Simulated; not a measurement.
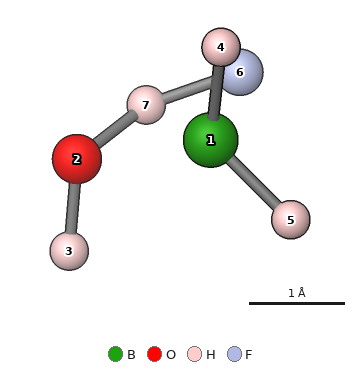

Fig. 1: The input geometry (ball-and-stick view, seen at a tilt; atoms are numbered from 1 in the order of the input). Bond lengths as drawn: B–H 1.19 Å, F–H 1.07 Å and H–O 1.01 to 1.11 Å.

Geometry relaxation, with input and output: BH$_{4}$OF

BH$_{4}$OF, computed with RKS B3LYP/6-31G*.

The input holds or restrains some coordinates. It belongs to a series of runs on one base structure; here: pulled along the bonds that form and break, towards end A. Figures and captions count atoms from 1; the log counts them from 0 in places.

The input
```yaml
crystal:
  periodic: [false, false, false]
  atoms:
    - { symbol: B, position_ang: [0.0, 0.0, 0.0] }
    - { symbol: O, position_ang: [0.0, 0.0, 1.76] }
    - { symbol: H, position_ang: [-0.9095, -0.2814, 2.0971] }
    - { symbol: H, position_ang: [1.0305, 0.0, -0.595] }
    - { symbol: H, position_ang: [-1.0305, 0.0, -0.595] }
    - { symbol: F, position_ang: [0.0726, 1.5356, 0.5108] }
    - { symbol: H, position_ang: [0.0505, 1.068, 1.4702] }
basis:
  gaussian: { orbitals: "6-31G*" }
hamiltonian:
  xc: b3lyp
relax:
  f_tol: 0.15
  max_steps: 25
  restrain:
    - { distance: [0, 5], at: 2.52, k: 30.0 }
    - { distance: [6, 1], at: 2.21, k: 30.0 }
    - { distance: [0, 1], at: 1.41, k: 30.0 }
    - { distance: [6, 5], at: 0.92, k: 30.0 }
```

Hardware: 1 thread of Intel Xeon (Granite Rapids), 32 GiB of memory available, shared host.

Launched with:
```bash
dft run input.yaml --threads 1 --pin off --max-ram 2048MiB --backend cpu --events-out ev --progress --plain --runs-dir out
```

Log
```
The last accepted step is kept in [file] (removed where the run ends without a failure and the disk answers)
Engine: dft, x86_64-unknown-linux-gnu
Functional definition: B3LYP
  parameter a0 = 0.2
  parameter ax = 0.72
  parameter ac = 0.81
  exchange = (1 - a0 - ax)*slater_x + ax*b88_x + a0*exact_x
  correlation = (1 - ac)*vwn_rpa_c + ac*lyp_c
574 factors; integrals over basis functions are off by at most 4.1e-4 eV
mean field evaluation 1: about -5500.7868 eV, gradient 4.6e1 eV
mean field evaluation 2: about -5495.8657 eV, gradient 7.0e1 eV
mean field evaluation 4: about -5504.1982 eV, gradient 2.9e0 eV
mean field evaluation 8: about -5504.2114 eV, gradient 1.2e-2 eV
mean field -5504.21138816 eV, -202.2760376264 hartree, gradient 5.3e-5 eV, S^2 0.000000; 0 other end points of the search recorded, 0 dependent functions left out
the calculation of the forces begins
reference -5504.21155367 eV, -202.2760437089 hartree; 13, 13 occupied and 40, 40 virtual orbitals, 574 factors
relax step   1: F+E_penalty+E_count = -5504.21138816 eV  Δ(F+E_penalty+E_count) = +0.000e0 eV  max|allowed force component| = 4.682e0 eV/Å  E_restraint = 32.53872302 eV  max|allowed force component, restraints' pulls added| = 3.656e1 eV/Å  Δτ_max = 0.0000 Å  (21 SCF iters, accepted)
  distance B 0 - F 5 = 1.6200 Å
  distance H 6 - O 1 = 1.1078 Å
  distance B 0 - O 1 = 1.7600 Å
  distance H 6 - F 5 = 1.0675 Å
these checks for a lower state are left out or cut short: starts, cluster_reference, orbital_swaps, neighbouring_geometries, increment
574 factors; integrals over basis functions are off by at most 7.1e-4 eV
mean field evaluation 16: about -5504.7747 eV, gradient 1.1e-2 eV
mean field -5504.77354236 eV, -202.2966964124 hartree, gradient 6.3e-5 eV, S^2 0.000000; 0 other end points of the search recorded, 0 dependent functions left out
[... from here on the field's lines of each further geometry are left out, up to the last ...]
relax step   2: F+E_penalty+E_count = -5504.77354236 eV  Δ(F+E_penalty+E_count) = -5.622e-1 eV  max|allowed force component| = 2.201e0 eV/Å  E_restraint = 15.94626931 eV  max|allowed force component, restraints' pulls added| = 2.439e1 eV/Å  Δτ_max = 0.1943 Å  (28 SCF iters, accepted)
relax step   3: F+E_penalty+E_count = -5505.04526567 eV  Δ(F+E_penalty+E_count) = -2.717e-1 eV  max|allowed force component| = 2.217e0 eV/Å  E_restraint = 4.71222202 eV  max|allowed force component, restraints' pulls added| = 1.268e1 eV/Å  Δτ_max = 0.1947 Å  (27 SCF iters, accepted)
relax step   4: F+E_penalty+E_count = -5505.39903002 eV  Δ(F+E_penalty+E_count) = -3.538e-1 eV  max|allowed force component| = 1.882e0 eV/Å  E_restraint = 0.24595496 eV  max|allowed force component, restraints' pulls added| = 3.805e0 eV/Å  Δτ_max = 0.1932 Å  (29 SCF iters, accepted)
relax step   5: F+E_penalty+E_count = -5505.79967901 eV  Δ(F+E_penalty+E_count) = -4.006e-1 eV  max|allowed force component| = 7.357e-1 eV/Å  E_restraint = 0.02522043 eV  max|allowed force component, restraints' pulls added| = 1.071e0 eV/Å  Δτ_max = 0.1946 Å  (27 SCF iters, accepted)
relax step   6: F+E_penalty+E_count = -5505.65088317 eV  Δ(F+E_penalty+E_count) = +1.488e-1 eV  max|allowed force component| = 1.274e0 eV/Å  E_restraint = 0.00932571 eV  max|allowed force component, restraints' pulls added| = 1.260e0 eV/Å  Δτ_max = 0.1997 Å  (26 SCF iters, rejected (line search))
relax step   7: F+E_penalty+E_count = -5505.85123278 eV  Δ(F+E_penalty+E_count) = -5.155e-2 eV  max|allowed force component| = 6.309e-1 eV/Å  E_restraint = 0.01319937 eV  max|allowed force component, restraints' pulls added| = 6.376e-1 eV/Å  Δτ_max = 0.0973 Å  (26 SCF iters, accepted)
relax step   8: F+E_penalty+E_count = -5505.85606315 eV  Δ(F+E_penalty+E_count) = -4.830e-3 eV  max|allowed force component| = 7.245e-1 eV/Å  E_restraint = 0.00926671 eV  max|allowed force component, restraints' pulls added| = 1.925e-1 eV/Å  Δτ_max = 0.0998 Å  (23 SCF iters, accepted)
relax step   9: F+E_penalty+E_count = -5505.86194915 eV  Δ(F+E_penalty+E_count) = -5.886e-3 eV  max|allowed force component| = 7.144e-1 eV/Å  E_restraint = 0.01113069 eV  max|allowed force component, restraints' pulls added| = 1.761e-1 eV/Å  Δτ_max = 0.0587 Å  (24 SCF iters, accepted)
the calculation of the forces begins
reference -5505.86432667 eV, -202.3367819962 hartree; 13, 13 occupied and 40, 40 virtual orbitals, 574 factors
relax step  10: F+E_penalty+E_count = -5505.86415414 eV  Δ(F+E_penalty+E_count) = -2.205e-3 eV  max|allowed force component| = 6.640e-1 eV/Å  E_restraint = 0.01012513 eV  max|allowed force component, restraints' pulls added| = 5.326e-2 eV/Å  Δτ_max = 0.0456 Å  (24 SCF iters, accepted)
```

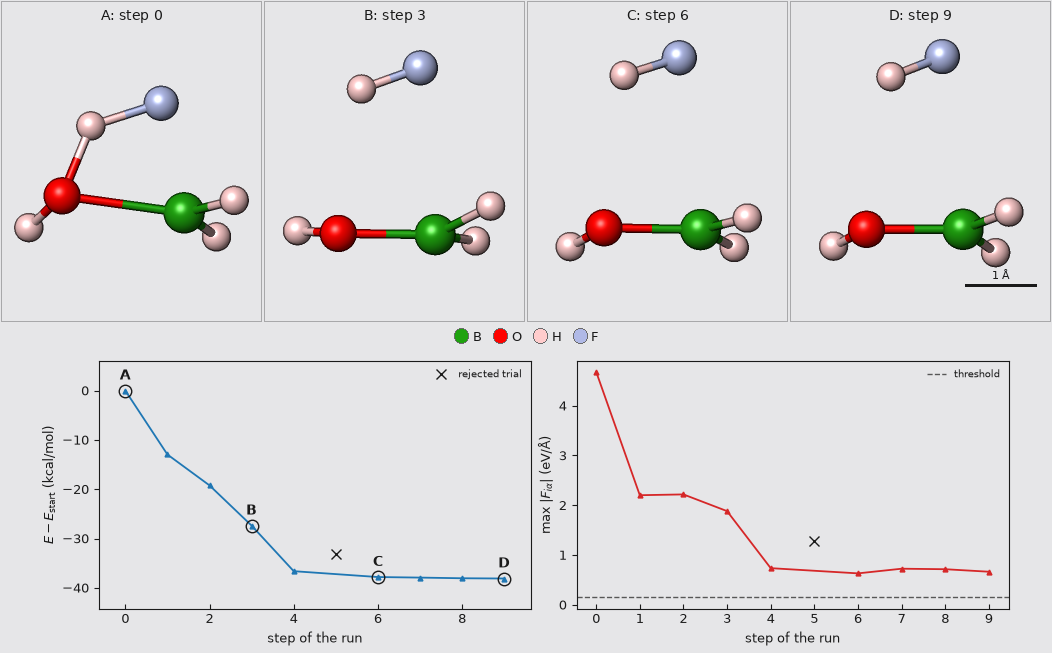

Fig. 2: Frames of the restrained relaxation (ball-and-stick view, seen at a tilt) above the curves, on which the letters mark them (the first geometry is step 0 here and step 1 in the log).

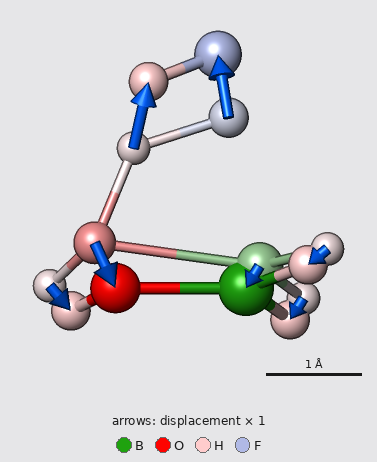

Fig. 3: Start (faint) and end (solid) with the displacements as blue arrows, at true length (ball-and-stick view, seen at a tilt). The two geometries are laid on each other by the best rigid fit. Over 9 geometry steps the energy falls by 38.1 kcal/mol. Largest force component: 4.7 eV/Å at the start, 0.66 eV/Å at the end. The line search rejected the trial step at point 5 (counted from 0) and went back. The atom that moves furthest after the best rigid fit is H7 (0.73 Å). By element the largest moves are H 0.73 Å, F 0.70 Å, O 0.53 Å, B 0.27 Å. Among the contacts that change: O2–H7 1.108 → 2.207 Å, B1–O2 1.760 → 1.388 Å, F6–H7 1.068 → 0.933 Å, O2–H3 1.010 → 0.969 Å. Bonds break: O2–H7 (1.11 → 2.21 Å). Among the angles that change: O2–B1–H4 120.0° → 115.6°, H4–B1–H5 120.0° → 123.8°. (Atoms are counted from 1 in the order of the input.)

```
  distance B 0 - F 5 = 2.5219 Å
  distance H 6 - O 1 = 2.2069 Å
  distance B 0 - O 1 = 1.3876 Å
  distance H 6 - F 5 = 0.9326 Å
574 factors; integrals over basis functions are off by at most 8.1e-4 eV
mean field -5505.86415414 eV, -202.3367756558 hartree, gradient 7.6e-5 eV, S^2 0.000000; 1 other end points of the search recorded, 0 dependent functions left out
the calculation of the forces begins
reference -5505.86432667 eV, -202.3367819962 hartree; 13, 13 occupied and 40, 40 virtual orbitals, 574 factors
Total energy: -5505.86432667 eV, -202.3367819962 hartree
Atom 0 at    -0.065127    -0.243838     0.113596 Å, force     0.032831    -0.163057     0.664013 eV/Å
Atom 1 at    -0.047250    -0.435246     1.487796 Å, force     0.005150     0.236968    -0.650067 eV/Å
Atom 2 at    -0.944952    -0.511765     1.845492 Å, force     0.000671    -0.033620    -0.011826 eV/Å
Atom 3 at     1.002869    -0.179146    -0.411316 Å, force    -0.015459    -0.008582    -0.008661 eV/Å
Atom 4 at    -1.100854    -0.253769    -0.483161 Å, force    -0.009812     0.014504    -0.009637 eV/Å
Atom 5 at     0.019424     2.211538     0.682743 Å, force    -0.125706     0.239301    -0.273851 eV/Å
Atom 6 at     0.349490     1.734426     1.412951 Å, force     0.112325    -0.285514     0.290029 eV/Å
Dipole moment:    -0.203340    -0.147449     0.365062 e Å
```

Trajectory as extended XYZ (Å, eV, eV/Å), 10 frames, from step=1 to step=10
```
7
Properties=species:S:1:pos:R:3:forces:R:3 step=1 energy=-5504.21139
B     0.0000    0.0000    0.0000    0.1908   3.2756   1.5651
O     0.0000    0.0000    1.7600   -1.5522  -4.6817   0.5739
H    -0.9095   -0.2814    2.0971    1.5208   0.4336  -0.4996
H     1.0305    0.0000   -0.5950    0.2488  -1.3249   0.4240
H    -1.0305    0.0000   -0.5950   -0.3296  -1.0572   0.4572
F     0.0726    1.5356    0.5108    0.1957   3.6352  -4.1004
H     0.0505    1.0680    1.4702   -0.2743  -0.2806   1.5797
7
Properties=species:S:1:pos:R:3:forces:R:3 step=2 energy=-5504.77354
B    -0.0049   -0.1009    0.0444   -0.2710   2.1727   2.0571
O    -0.0155   -0.1805    1.6987   -0.3729  -0.7049  -2.2015
H    -0.9121   -0.3009    2.0987    0.6350  -0.1798  -0.7646
H     1.0268   -0.0272   -0.5805   -0.0877  -0.9925   0.8100
H    -1.0309   -0.0222   -0.5815   -0.0128  -0.8084   0.5675
F     0.0828    1.7278    0.5370   -0.0396   0.4979   0.0918
H     0.0673    1.2261    1.4314    0.1490   0.0151  -0.5604
7
Properties=species:S:1:pos:R:3:forces:R:3 step=3 energy=-5505.04527
B    -0.0183   -0.2440    0.0938   -0.2612   1.9367   1.6382
O    -0.0219   -0.3491    1.6156   -0.7252  -0.1099  -2.2174
H    -0.9115   -0.3073    2.0840    1.1388  -0.3880  -1.3180
H     1.0188   -0.0380   -0.5626   -0.5119  -1.1420   1.1814
H    -1.0279   -0.0318   -0.5711    0.2066  -0.9202   0.7655
F     0.0878    1.8742    0.5826   -0.0847   0.9516  -0.4014
H     0.0866    1.4182    1.4060    0.2377  -0.3282   0.3518
7
Properties=species:S:1:pos:R:3:forces:R:3 step=4 energy=-5505.39903
B    -0.0412   -0.3332    0.1328   -0.0336   1.8817  -0.5865
O    -0.0443   -0.5080    1.5110   -0.0518   0.2986  -0.1755
H    -0.8719   -0.3215    2.0169    0.4114  -0.6147  -0.9639
H     0.9988   -0.0913   -0.5119   -0.4730  -1.1260   1.0200
H    -1.0278   -0.0739   -0.5438    0.0278  -0.7298   0.6544
F     0.0907    2.0411    0.6187   -0.1262   1.0002  -1.1437
H     0.1093    1.6092    1.4245    0.2455  -0.7099   1.1953
7
Properties=species:S:1:pos:R:3:forces:R:3 step=5 energy=-5505.79968
B    -0.0486   -0.2116    0.1159   -0.3695  -0.7357   0.0771
O    -0.0316   -0.4752    1.4729   -0.1654   0.5521   0.0003
H    -0.8981   -0.4850    1.9334    0.3694  -0.0806  -0.6114
H     0.9925   -0.2672   -0.4600    0.1642   0.1736   0.2231
H    -1.0672   -0.1840   -0.5200   -0.0544   0.2106   0.2676
F     0.0623    2.2286    0.6623    0.0082  -0.2100   0.2501
H     0.2042    1.7166    1.4435    0.0475   0.0901  -0.2068
7
Properties=species:S:1:pos:R:3:forces:R:3 step=6 energy=-5505.65088 accepted=F
B    -0.0646   -0.2933    0.1113    0.8627   0.8035   0.6148
O     0.0298   -0.3468    1.4986   -1.2744  -0.9114  -0.9074
H    -0.8904   -0.5645    1.7503    0.3268   0.4623   0.6716
H     0.9958   -0.3995   -0.4061    0.0860   0.0313  -0.4359
H    -1.0936   -0.0832   -0.4718   -0.0084  -0.5007   0.1766
F    -0.0700    2.1699    0.6900   -0.0858   0.4442  -0.3559
H     0.3066    1.8395    1.4757    0.0931  -0.3292   0.2362
7
Properties=species:S:1:pos:R:3:forces:R:3 step=7 energy=-5505.85123
B    -0.0544   -0.2540    0.1084    0.0353   0.0042   0.5966
O    -0.0212   -0.4188    1.4875   -0.2689  -0.0144  -0.6309
H    -0.9169   -0.5172    1.8570    0.1863   0.1085  -0.0922
H     1.0033   -0.2801   -0.4399    0.0289   0.0590   0.0331
H    -1.0878   -0.1755   -0.4938   -0.0018  -0.1132   0.1256
F     0.0034    2.2020    0.6725    0.0484   0.0489   0.0818
H     0.2872    1.7658    1.4564   -0.0281  -0.0930  -0.1140
7
Properties=species:S:1:pos:R:3:forces:R:3 step=8 energy=-5505.85606
B    -0.0480   -0.2468    0.1093   -0.1929  -0.2166   0.7245
O    -0.0473   -0.4285    1.4848    0.1532   0.2411  -0.6066
H    -0.9552   -0.4850    1.8207    0.0500  -0.0488  -0.0046
H     1.0076   -0.1977   -0.4408    0.0174   0.0075   0.0775
H    -1.0988   -0.2667   -0.4548   -0.0202   0.0555  -0.1846
F     0.0097    2.2042    0.6972   -0.1665   0.3248  -0.3978
H     0.3456    1.7427    1.4317    0.1590  -0.3637   0.3915
7
Properties=species:S:1:pos:R:3:forces:R:3 step=9 energy=-5505.86195
B    -0.0616   -0.2382    0.1219    0.1458  -0.1767   0.6747
O    -0.0430   -0.4445    1.4944    0.0584   0.2360  -0.7144
H    -0.9406   -0.5367    1.8444   -0.0724   0.0036   0.0505
H     1.0082   -0.1939   -0.4044   -0.0518   0.0178   0.0002
H    -1.0972   -0.2117   -0.4661   -0.0829  -0.0199  -0.0675
F     0.0215    2.2258    0.6685   -0.1386   0.2508  -0.3300
H     0.3263    1.7214    1.3894    0.1414  -0.3117   0.3865
7
Properties=species:S:1:pos:R:3:forces:R:3 step=10 energy=-5505.86415
B    -0.0651   -0.2438    0.1136    0.0328  -0.1631   0.6640
O    -0.0473   -0.4352    1.4878    0.0052   0.2370  -0.6501
H    -0.9450   -0.5118    1.8455    0.0007  -0.0336  -0.0118
H     1.0029   -0.1791   -0.4113   -0.0155  -0.0086  -0.0087
H    -1.1009   -0.2538   -0.4832   -0.0098   0.0145  -0.0096
F     0.0194    2.2115    0.6827   -0.1257   0.2393  -0.2739
H     0.3495    1.7344    1.4130    0.1123  -0.2855   0.2900
```

Key numbers

| quantity | value |
| --- | --- |
| outcome | converged under the restraints of the input |
| total energy | −5505.8643 eV |
| mean-field energy | −5505.8643 eV |
| largest force (length of the vector) at the end, held atoms and coordinates included | 0.692 eV/Å |
| wall time | 13 s |
| peak memory | 0.14 GiB |
